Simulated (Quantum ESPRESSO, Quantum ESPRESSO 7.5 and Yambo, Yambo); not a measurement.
## ZrS2 (1T monolayer): one start, several treatments of the self-energy

Aim: compare treatments of exchange, screening and correlation for the gap of ZrS2 (1T monolayer).

Method: PBE and many-body steps on it, plane waves, in Quantum ESPRESSO 7.5 and Yambo 5.3.0.

## (1) The structure

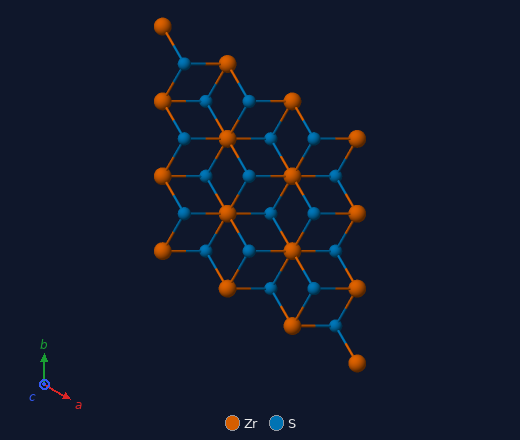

The starting structure, seen from above (zirconium orange, sulfur blue). 3×3×1 cells are drawn. Some periodic images of atoms are drawn too.

The cell holds 3 atoms: 1 Zr and 2 S. Cell: a = 3.686 Å, b = 3.686 Å, c = 16.000 Å, α = 90.0°, β = 90.0°, γ = 120.0°. Vacuum lies along c.

The structure was relaxed with PBE. The runs that relaxed it are not among those shown.

## (2) Empty states on the mesh, 6×6×1 mesh, 376 bands

This step: Quantum ESPRESSO 7.5; DFT, PBE, plane waves, norm-conserving pseudopotentials.

The sums over transitions need many empty states on a uniform mesh; this step solves for them.

File pw.in:

```
&control
  calculation = 'nscf'
  prefix = 'x'
  outdir = 'o'
  pseudo_dir = 'pseudo'
/
&system
  ibrav = 0
  nat = 3
  ntyp = 2
  ecutwfc = 58.0
  nbnd = 376
  force_symmorphic = .true.
/
&electrons
  conv_thr = 1e-9
  electron_maxstep = 80
  diago_full_acc = .true.
  diago_thr_init = 5e-6
/
ATOMIC_SPECIES
  Zr 91.224 Zr.upf
  S 32.06 S.upf
CELL_PARAMETERS angstrom
  3.6856801387 -0.0000000002 0.0000000000
  -1.8428400692 3.1918926304 0.0000000000
  0.0000000000 0.0000000000 16.0000000000
ATOMIC_POSITIONS crystal
  Zr 0.0000000000 0.0000000000 0.5000000000
  S 0.3333333333 0.6666666667 0.5905314989
  S 0.6666666667 0.3333333333 0.4094685011
K_POINTS automatic
  6 6 1 0 0 0
```

Run with:

```bash
OMP_NUM_THREADS=1 mpirun -n 8 pw.x -nk 4 -in pw.in > pw.out
```

The program printed:

```text
Program PWSCF v.7.5 starts

     This program is part of the open-source Quantum ESPRESSO suite
     for quantum simulation of materials; please cite
         "P. Giannozzi et al., J. Phys.:Condens. Matter 21 395502 (2009);
         "P. Giannozzi et al., J. Phys.:Condens. Matter 29 465901 (2017);
         "P. Giannozzi et al., J. Chem. Phys. 152 154105 (2020);
     in publications or presentations arising from this work. More details at

     Atomic positions and unit cell read from directory:
     o/x.save/

     Message from routine setup:
[...]
k = 0.0000 0.3849 0.0000 (  9476 PWs)   bands (ev):

[...]
[... 35 further rows ...]
    85.9668  86.1663  86.4083  86.4562  86.5556  86.6248  86.7823  86.9018
    87.1013  87.1372  87.5453  87.6501  87.8306  87.8906  88.3156  88.3770

          k =-0.0000-0.5774 0.0000 (  9422 PWs)   bands (ev):

     [... further k-points ...]

     highest occupied, lowest unoccupied level (ev):    -1.6019   -0.4066

     XML data file, pseudopotentials, collected wavefunctions

=------------------------------------------------------------------------------=
   JOB DONE.
=------------------------------------------------------------------------------=
```

Elapsed: 51 s, on 8 MPI ranks of Intel Xeon 6975P-C (Granite Rapids), shared host; peak memory 1.8 GiB.

This step gave:

```yaml
gap: 1.195 eV
k_of_the_valence_top: 0, 0, 0
k_of_the_conduction_bottom: 0, -0.5, 0
least_direct_gap: 1.688 eV
k_points_computed: 7
lowest_point_of_the_top_converged_band_above_the_valence_top: 88.5528 eV
```

On this mesh the gap is 1.195 eV.

The density comes from a self-consistent run that is not shown.

## (3) Conversion and set-up

This step: Yambo 5.3.0; conversion and set-up on PBE, plane waves, norm-conserving pseudopotentials.

The states are converted to the many-body program's format and the q mesh is built.

Run with:

```bash
(cd o/x.save; p2y > p2y.log; mv SAVE ../..); yambo > setup.log
```

The program printed:

```text
 Yambo, version 5.3.0

 [02] CORE Variables Setup
 =========================

  [02.01] Unit cells
  ==================

  Cell kind             :  HCP
  Atoms in the cell     :  Zr  S
  number of Zr atoms    :  1
  number of S  atoms    :  2

  List of atomic masses
  Mass of Zr    :  91.22400
  Mass of S     :  32.06000

  List of atomic coordinates    : [cc]
  Zr1       :   0.00000   0.00000  15.11781  order 1
  S1       : -0.15927E-09   4.0212       17.855      order 2
  S2       :   3.48246   2.01060  12.38053  order 3

[...]
BZ  Q-points                                      :   36

 K/Q-points units:
 rlu = crystal or reduced units; cc = cartesian coordinates; iku = interal k-units

 Q [1]          [rlu]:  0.000000  0.000000  0.000000
 Q [2]          [rlu]:  0.29960E-16  0.16667       0.0000
 Q [3]          [rlu]:  0.59919E-16  0.33333       0.0000
 Q [4]          [rlu]: -0.89879E-16 -0.50000       0.0000
 Q [5]          [rlu]:  0.166667  0.166667  0.000000
 Q [6]          [rlu]:  0.166667  0.333333  0.000000
 Q [7]          [rlu]:  0.333333  0.333333  0.000000

  [03.01] X indexes
  =================

   [03.01.01] Sigma indexes
   ========================

 [06] Game Over & Game summary
```

## (4) G0W0, Godby-Needs plasmon pole

Now the one-shot GW correction: screening in the RPA, then the self-energy of the levels asked for.

This step: G0W0 on PBE, plane waves, norm-conserving pseudopotentials.

File gw2.in:

```
HF_and_locXC
gw0
dyson
ppa
em1d
rim_cut
rim_w
RandQpts= 3000000
RandGvec= 100 RL
CUTGeo= "slab z"
RandGvecW= 9 RL
EXXRLvcs= 58 Ry
VXCRLvcs= 232 Ry
Chimod= "HARTREE"
% BndsRnXp
 1 | 181 |
%
NGsBlkXp= 10.5 Ry
% LongDrXp
 1 | 1 | 0 |
%
% GbndRnge
 1 | 181 |
%
DysSolver= "n"
ExtendOut
PPAPntXp= 27.21138 eV
% QPkrange
 1 | 1 | 11 | 14 |
 4 | 4 | 11 | 14 |
%
```

Run with:

```bash
OMP_NUM_THREADS=1 mpirun -n 8 yambo -F gw2.in -J gw2 -C gw2 > gw2.log
```

The program printed:

```text
 Yambo, version 5.3.0

 [02] CORE Variables Setup
 =========================

  [... cell, symmetries and grids as in the set-up ...]

  [02.05] Energies & Occupations
  ==============================

  [X] === General ===
  [X] Electronic Temperature                        :  0.000000  0.000000 [eV K]
  [X] Bosonic    Temperature                        :  0.000000  0.000000 [eV K]
  [X] Finite Temperature mode                       : no
  [X] El. density                                   :  0.12750E+24 [cm-3]
  [X] Fermi Level                                   : -1.601919 [eV]

  [X] === Gaps and Widths ===
  [X] Conduction Band Min                           :  1.195352 [eV]
  [X] Valence Band Max                              :  0.000000 [eV]
  [X] Filled Bands                                  :  12
  [X] Empty Bands                                   :    13   376
  [X] Direct Gap                                    :  1.687925 [eV]
  [X] Direct Gap localized at k                     :  1
  [X] Indirect Gap                                  :  1.195352 [eV]
  [X] Indirect Gap between kpts                     :   1   4
  [X] Last valence band width                       :  1.513109 [eV]
  [X] 1st conduction band width                     :  1.188339 [eV]

 [03] Transferred momenta grid and indexing
 ==========================================

 IBZ Q-points                                      :   7
 BZ  Q-points                                      :   36

 K/Q-points units:
 rlu = crystal or reduced units; cc = cartesian coordinates; iku = interal k-units

 Q [1]          [rlu]:  0.000000  0.000000  0.000000
 Q [2]          [rlu]:  0.29960E-16  0.16667       0.0000
 Q [3]          [rlu]:  0.59919E-16  0.33333       0.0000
 Q [4]          [rlu]: -0.89879E-16 -0.50000       0.0000
 Q [5]          [rlu]:  0.166667  0.166667  0.000000
 Q [6]          [rlu]:  0.166667  0.333333  0.000000
 Q [7]          [rlu]:  0.333333  0.333333  0.000000

 [04] Coloumb potential Random Integration (RIM)
 ===============================================

 Performing RIM of v_slab

  [04.01] RIM initialization
  ==========================

  * Diagonal components only detected *

  8 x (sBL volume)        :  0.043395 [a.u.]
  sBZ random points       :  3000000
  Points outside the sBZ  :  24000829
  RL volume               :  0.195280 [a.u.]
  Integrated volume       :  0.195273 [a.u.]

  [04.02] RIM integrals
  =====================

  Gamma point sphere radius             :  0.040765 [a.u.]
  Points outside the sphere             :  2398884
  [Int_sBZ(q=0) 1/q^2]*(Vol_sBZ)^(-1/3) =:  7.554583
                                 should be <:  7.795600

  Summary of Coulomb integrals for non-metallic bands |Q|[au] RIM/Bare

  Q [1] 0.100000E-4 0.969083 * Q [2] 0.173613 1.030105
  Q [5] 0.300706 1.033098 * Q [3] 0.347225 1.028625
  Q [6] 0.459336 1.018968 * Q [4] 0.520838 1.015230
  Q [7] 0.601412 1.011521
  Non-periodic chartesian directions : none
  Optical renormalization            :  30.23562 [au]
  Polarizability dimension           : length

 [05] Coloumb potential CutOffslab
 =================================

 Cut directionsZ
 Slab Cutoff:Z
 Symmetry test passed : yes

 [WARNING] [Xp] User bands 1-181 break level degeneracy

 [06] Dipoles
 ============

  [06.01] Setup: observables and procedures
  =========================================

  [WARNING] [x,Vnl] slows the Dipoles computation. To neglect it rename the ns.kb_pp file

 [07] Dynamic Dielectric Matrix (PPA)
 ====================================

 [SLK-Inversion]  Pools        :  2
 [SLK-Inversion]  BLACS grid   :  2  2

 [WR./gw2//ndb.pp]---------------------------------------------------------------
  Brillouin Zone Q/K grids (IBZ/BZ)                :    7   36    7   36
  RL vectors                                       :  11833 [WF]
  Coulomb cutoff potential                         : slab z
  Electronic Temperature                           :  0.000000 [K]
  Bosonic    Temperature                           :  0.000000 [K]
[...]
X poles                                          :  100.0000 [o/o]
  RL vectors in the sum                            :  11833
  [r,Vnl] included                                 : yes
  Field direction                                  :  0.707107E-5  0.707107E-5   0.00000
  BZ energy Double Grid                            : no
  BZ energy DbGd points                            : 0
  BZ Q point size factor                           : -1.000000
  X Optical Averaged directions                    : none

 [08] Local Exchange-Correlation + Non-Local Fock
 ================================================

 [VXC] Plane waves :   75723
 [EXS] Plane waves :   9583

 QP @ state[ 1 ] K range:  1  1
 QP @ state[ 1 ] b range:  11  14
 QP @ state[ 2 ] K range:   4   4
 QP @ state[ 2 ] b range:  11  14

 [xc] Functional : Perdew, Burke & Ernzerhof(X)+Perdew, Burke & Ernzerhof(C)
 [xc] LIBXC used to calculate xc functional
  PP Number of Atomic Species                      :  2
  NLCC RL compoments                               :   75723
  PP Number of Atomic Species                      :  2
  NLCC RL compoments                               :   75723

 [xc] E_xc :  -10.43690 [Ha]
      E_xc :  -20.87379 [Ry]

  Local XC kind (lXC) : Perdew, Burke & Ernzerhof(X)+Perdew, Burke & Ernzerhof(C)
  Non-Local XC kind (nlXC) : Hartree-Fock

  Corrections @ K [1] :  [eV]
 <11|nlXC|11> = -15.89580 -0.13181E-17 <11|lXC|11> = -13.53777  0.000000
 <12|nlXC|12> = -15.89580 -0.92997E-17 <12|lXC|12> = -13.53777  0.000000
 <13|nlXC|13> = -8.594984  0.15779E-17 <13|lXC|13> = -13.98419  0.000000
 <14|nlXC|14> = -8.594969  0.29898E-17 <14|lXC|14> = -13.98419 -0.75527E-15

  Corrections @ K [4] :  [eV]
 <11|nlXC|11> = -15.70528  0.53255E-17 <11|lXC|11> = -12.61258  0.18882E-15
 <12|nlXC|12> = -16.08817  0.59087E-17 <12|lXC|12> = -13.17480  0.000000
 <13|nlXC|13> = -8.417988  0.30690E-17 <13|lXC|13> = -12.97713  0.000000
 <14|nlXC|14> = -8.697445 -0.14080E-17 <14|lXC|14> = -15.31655 -0.11801E-16

 [09] Dyson equation: Newton solver
 ==================================

  [09.01] RIM-W interpolation
  ===========================

  [WARNING] RIM-W works only for 2D semiconductors with slab cutoff
  Found compatible q grid: 2D
  q_min[ 1 ]:  0.16667      0.12822E-11   0.0000     [rlu]
   0.166667  0.083333  0.000000 [iku]
  q_min[ 2 ]:  0.29960E-16  0.16667       0.0000     [rlu]
   0.10443E-10  0.16667       0.0000     [iku]
  G-vectors :   9
  G-vectors loaded:   63
  Number of interpolated frequencies:  2

  Evaluating coefficients q = 0
  Evaluating coefficients q = 0

  [09.02] RIM-W integrals
  =======================

  8 x (sBL volume)        :  0.043395 [a.u.]
  sBZ random points       :  3000000
  Points outside the sBZ  :  24000829
  RL volume               :  0.195280 [a.u.]
  Integrated volume       :  0.195273 [a.u.]

  [09.03] RIM integrals
  =====================

  Comparison between head Wc = W - v averages: < Wc > [au] RIM-W/RIM

   < -Wc [Q = 1] > 0.331295E-1 0.419180E-4 * < -Wc [Q = 2] > 0.004785 0.004601
   < -Wc [Q = 3] > 0.863766E-3 0.846643E-3 * < -Wc [Q = 4] > 0.296284E-3 0.293272E-3
   < -Wc [Q = 5] > 0.001255 0.001225 * < -Wc [Q = 6] > 0.415638E-3 0.410825E-3
   < -Wc [Q = 7] > 0.200284E-3 0.198874E-3

  Comparison between head Wc = W - v averages: < Wc > [au] RIM-W/RIM

   < -Wc [G = 1,G`=0] > 0.331295E-1 0.419180E-4 * < -Wc [G = 2,G`=0] >-0.002141 0.000000
   < -Wc [G = 3,G`=0] >-0.002141 0.000000 * < -Wc [G = 4,G`=0] > 0.496250E-4  0.00000
   < -Wc [G = 5,G`=0] > 0.496437E-4  0.00000 * < -Wc [G = 6,G`=0] > 0.116497E-3  0.00000
   < -Wc [G = 7,G`=0] > 0.116464E-3  0.00000 * < -Wc [G = 8,G`=0] >-0.329569E-4  0.00000
   < -Wc [G = 9,G`=0] >-0.329513E-4  0.00000

 [10] G0W0 (W PPA)
 =================

 [  GW  ] Bands range     :    1  181
 [GW/PPA] G damping       :  0.100000 [eV]

 QP @ state[ 1 ] K range:  1  1
 QP @ state[ 1 ] b range:  11  14
 QP @ state[ 2 ] K range:   4   4
 QP @ state[ 2 ] b range:  11  14

  Sc/G bands                                       :    1  181
  Sc/G damping                                     :  0.100000 ev
  Sc bands terminator                              : no
  Sx RL components                                 :   9583

  QP @ state[ 1 ] K range                          :  1  1
  QP @ state[ 1 ] b range                          :  11  14
  QP @ state[ 2 ] K range                          :   4   4
  QP @ state[ 2 ] b range                          :  11  14
  GF energies kind                                 : Perdew, Burke & Ernzerhof(X)+Perdew, Burke & Ernzerhof(C)
  GF WF`s kind                                     : Perdew, Burke & Ernzerhof(X)+Perdew, Burke & Ernzerhof(C)
  Xs energies kind                                 : Perdew, Burke & Ernzerhof(X)+Perdew, Burke & Ernzerhof(C)
  Xs WF`s kind                                     : Perdew, Burke & Ernzerhof(X)+Perdew, Burke & Ernzerhof(C)

 [14] Game Over & Game summary
```

This step gave:

```
G0W0 gap on the points computed              : 2.678 eV
starting gap on the mesh                     : 1.195 eV
k of the valence top                         : 0, 0, 0
k of the conduction bottom                   : 0, -0.5, 0
least direct G0W0 gap on the computed points : 3.357 eV
Z at the valence top                         : 0.7440
Z at the conduction bottom                   : 0.7557
```

The gap on the mesh goes from 1.20 eV to 2.68 eV, a correction of +1.48 eV.

[end of part 1 of 2]

[Paths, hosts, dates, memory and timing lines, banners, echoed tables and standing remarks are left out of the program output.]

[Logs are printed without paths, hosts, clocks, repeated set-up lines and the standing remarks that a program may print on its own settings, such as how far it seeks lower states.]

[Runs of the session that timed out or met a known fault of the program may be left out.]

[Hosts, paths, dates, database ids (printed as entryN), source tags and the programs' standing remarks are cut or masked in the printed files.]
